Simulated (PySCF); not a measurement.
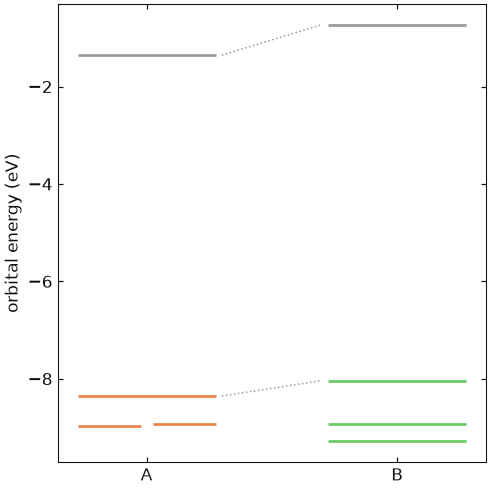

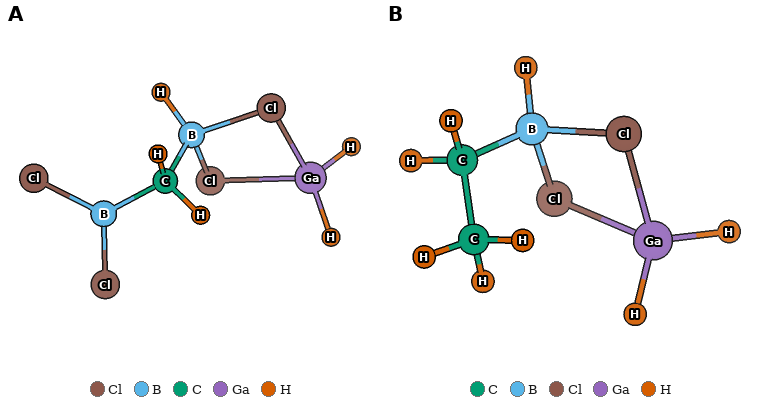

Related molecules: A is CH₅B₂Cl₄Ga, SMILES ClB(Cl)C[BH-]1[Cl+][GaH2-][Cl+]1, singlet; B is C₂H₈BCl₂Ga, SMILES CC[BH-]1[Cl+][GaH2-][Cl+]1, singlet. Frontier orbital energies, PBE0/def2-SVPD with PySCF, at a GFN2-xTB geometry (no frequency check); drawn are at most three filled levels and, in grey, the LUMO with any level within 0.03 eV of it; dotted lines join the HOMOs and the LUMOs.

**What does the change do to the frontier levels?**

From A to B the HOMO rises by 0.32 eV and the LUMO rises by 0.63 eV, so the separation goes from 7.00 to 7.31 eV.

Caveats, for all or some of the runs: one conformer of a flexible molecule; the tight-binding geometry is rougher than a DFT one and adds to the error.

Timing: of two timed runs behind this (TDDFT PBE0/def2-SVPD; inputs of 13 to 14 atoms), the shorter needed 76 s of wall time and the longer 2 min, on one thread of Arm Neoverse N1. The hosts were shared with other jobs.
